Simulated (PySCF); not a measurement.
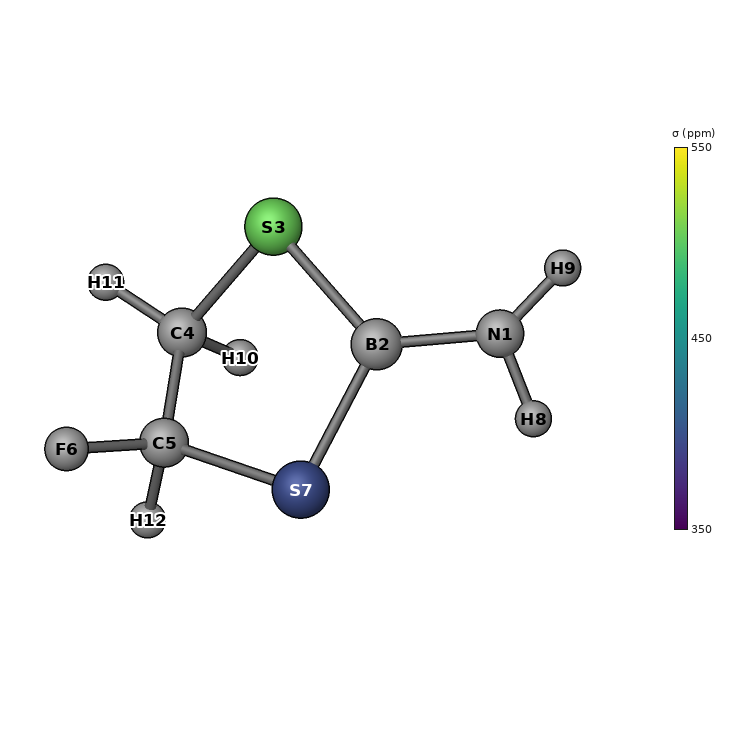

Atoms are coloured by their isotropic NMR shieldings (S only, the others grey). Geometry: a frame of a GFN2-xTB molecular-dynamics simulation, not a minimum. Method: GIAO PBE0/pcSseg-1 NMR shielding, non-relativistic, gas phase (PySCF 2.14.0).

Give the isotropic NMR shieldings of the S atoms atom by atom.

```json
{"atom": "S3", "σ (ppm)": "505.2"}
{"atom": "S7", "σ (ppm)": "396.4"}
```

Time and hardware: the PBE0/pcSseg-1 NMR shielding run behind this (12 atoms in its input) needed 49 s of wall time on one thread (processor not recorded).
